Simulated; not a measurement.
Single-point calculation, with input and output: C15H15Br3MoN3 (charge +1)

System: C15H15Br3MoN3 (mer-MoBr3(py)3), charge +1.
Method: RKS BLYP-d3bjatm/STO-3G.

The geometry comes from this level: r2SCAN-D4/def2-SVP.

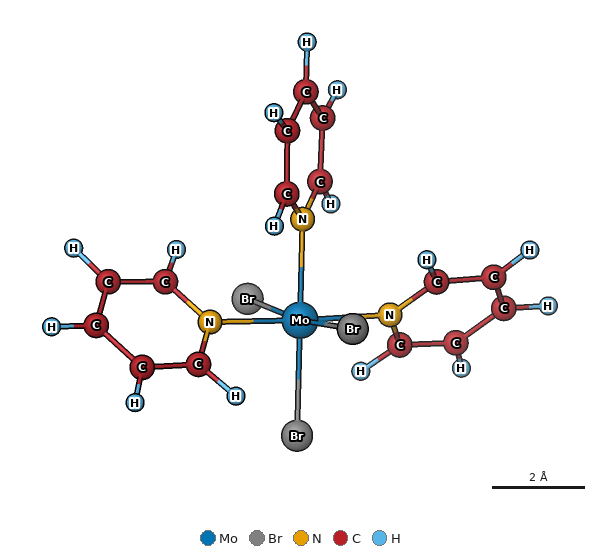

**Figure 1.** The input geometry (ball-and-stick view, seen at a tilt). Sticks mark near contacts. Bond lengths as drawn: Br–Mo 2.54 to 2.58 Å, C–C 1.39 to 1.40 Å, C–H 1.09 Å, C–N 1.35 Å and Mo–N 2.20 to 2.22 Å.

### Input
```yaml
crystal:
  periodic: [false, false, false]
  atoms:
    - {symbol: Mo, position_ang: [1.107038, -0.004627, 0.004619]}
    - {symbol: Br, position_ang: [0.959103, -0.037342, 2.580977]}
    - {symbol: Br, position_ang: [0.975967, 0.030232, -2.572711]}
    - {symbol: Br, position_ang: [3.642158, -0.015466, 0.013113]}
    - {symbol: N, position_ang: [-1.111918, 0.004312, -0.002291]}
    - {symbol: C, position_ang: [-1.798973, 0.831548, -0.820409]}
    - {symbol: C, position_ang: [-3.190223, 0.873381, -0.844840]}
    - {symbol: C, position_ang: [-3.910890, 0.016368, -0.009347]}
    - {symbol: C, position_ang: [-3.201876, -0.846850, 0.829731]}
    - {symbol: C, position_ang: [-1.810220, -0.817048, 0.812222]}
    - {symbol: H, position_ang: [-1.194402, 1.454804, -1.484780]}
    - {symbol: H, position_ang: [-3.693870, 1.567387, -1.521686]}
    - {symbol: H, position_ang: [-5.004602, 0.021174, -0.012046]}
    - {symbol: H, position_ang: [-3.714852, -1.536356, 1.504155]}
    - {symbol: H, position_ang: [-1.214430, -1.445508, 1.479606]}
    - {symbol: N, position_ang: [1.076681, 2.190953, 0.018068]}
    - {symbol: C, position_ang: [0.270815, 2.879595, 0.853929]}
    - {symbol: C, position_ang: [0.226456, 4.270605, 0.869669]}
    - {symbol: C, position_ang: [1.052109, 4.984116, -0.002217]}
    - {symbol: C, position_ang: [1.892831, 4.271597, -0.859530]}
    - {symbol: C, position_ang: [1.877622, 2.879873, -0.824194]}
    - {symbol: H, position_ang: [-0.330766, 2.276893, 1.540097]}
    - {symbol: H, position_ang: [-0.442796, 4.778903, 1.567435]}
    - {symbol: H, position_ang: [1.044375, 6.077904, -0.009277]}
    - {symbol: H, position_ang: [2.562916, 4.781330, -1.555376]}
    - {symbol: H, position_ang: [2.515641, 2.275957, -1.473538]}
    - {symbol: N, position_ang: [1.058145, -2.199787, -0.010303]}
    - {symbol: C, position_ang: [0.253515, -2.880752, -0.853633]}
    - {symbol: C, position_ang: [0.199561, -4.271368, -0.873156]}
    - {symbol: C, position_ang: [1.013803, -4.992736, 0.002992]}
    - {symbol: C, position_ang: [1.852755, -4.288204, 0.868595]}
    - {symbol: C, position_ang: [1.847575, -2.896316, 0.836558]}
    - {symbol: H, position_ang: [-0.338598, -2.272082, -1.542783]}
    - {symbol: H, position_ang: [-0.467911, -4.773252, -1.577240]}
    - {symbol: H, position_ang: [0.998668, -6.086463, 0.007015]}
    - {symbol: H, position_ang: [2.513863, -4.804370, 1.568269]}
    - {symbol: H, position_ang: [2.484729, -2.298424, 1.492316]}
basis:
  gaussian: {orbitals: STO-3G}
total_charge: 1
hamiltonian: {xc: {name: BLYP}, dispersion: d3bjatm}
scf: {max_iter: 3}
output: {forces: true}
```

Run on 2 CPU threads, shared host.

Command:
```bash
dft run in.yaml --threads 2 --pin off --events-out ev --progress --plain --max-ram 32768MiB --backend cuda --devices 0, --max-vram 18GiB
```

### What the program printed
```
Error: invalid value for `basis.gaussian`: such a run doesn't read scf.max_iter; remove what it names
```

### What the run reported

- outcome: refused by the program

### What went wrong

The input was spoiled on purpose: key. The program refused the input: “invalid value for `basis.gaussian`: such a run doesn't read scf.max_iter; remove what it names”

Run time: the run behind this (37 atoms in its input) lasted 0.1 s of wall time on one NVIDIA H100 GPU, with 2 threads of AMD EPYC 7R13. The machine and GPU were shared, and the program was a development build.
